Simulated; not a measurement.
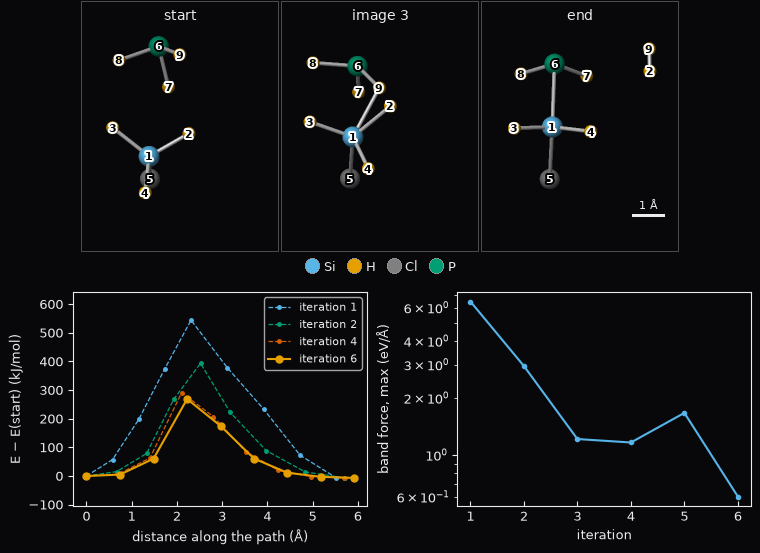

A search for the minimum-energy path of SiPH$_{6}$Cl, made up of SiH₃Cl and PH3 by the nudged elastic band. Images are numbered from 0 (start) to 8 (end). The plot follows the band through its iterations. The picture is a ball-and-stick view, seen from a free direction.

The calculation used an electronic-structure code, RKS BLYP-D4/6-31G*. Run with 7 movable images; climbing image; force threshold 0.03 eV/Å; iteration limit 6; starting path through a guess of the saddle point.

Q: Judge this run.

A: The result isn't final. The band hadn't converged when the run stopped after 6 iterations. The largest component of the band force went from 6.5 to 0.6 eV/Å. The barrier read from it is provisional: over the last two iterations the highest image moved from 291.1 kJ/mol to 268.9 kJ/mol. The iteration limit was low. The first iteration put the highest image at 544.2 kJ/mol. The highest point, image 3, lies 268.9 kJ/mol above the start and 275.5 kJ/mol above the end; the end is at −6.6 kJ/mol relative to the start.

Limits of the set-up: the start holds two separate molecules, 2.9 Å apart at their closest, whose relative position is a soft coordinate.

The run took 45 s on 2 threads of Arm Neoverse V2, on a shared host, peak memory 0.11 GiB.
